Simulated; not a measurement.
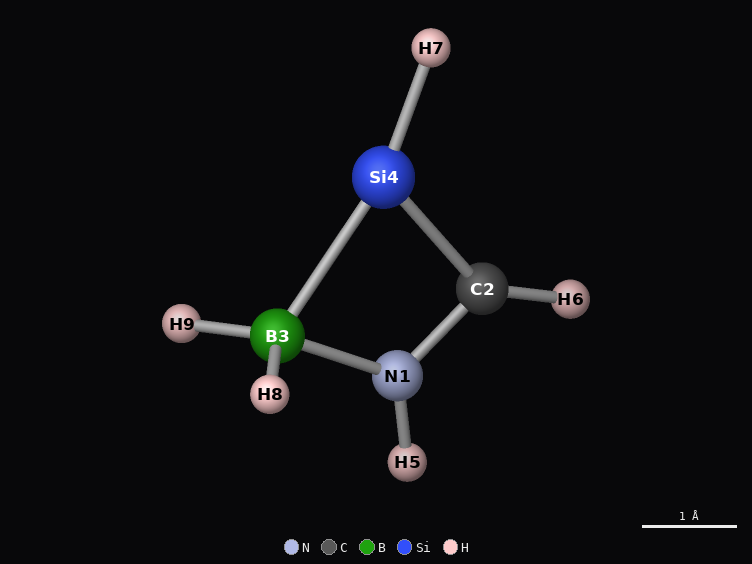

The view is orthographic, and the bar gives the scale. The species has charge +1 and is a spin singlet. The geometry was computed by an optimisation with PBE-D4/def2-SVP. No frequency run is at hand to confirm it as a minimum.

Write Cartesian coordinates in Å in the frame of the picture: x to the right, y up, z towards the viewer, origin at the mean of the atomic positions.

```xyz
9
CH5BNSi
N    0.21  -0.80  -0.47
C    1.11   0.13  -0.56
B   -1.07  -0.38   0.43
Si   0.06   1.31   0.55
H    0.31  -1.72  -0.94
H    2.05   0.01  -1.13
H    0.57   2.69   0.89
H   -1.15  -1.00   1.47
H   -2.09  -0.25  -0.22
```

Run time: the calculation behind this (9 atoms in its input) needed 12 s (wall time) on 2 threads of Arm Neoverse V1. The host was shared, so the time is rough. The program was a development build.
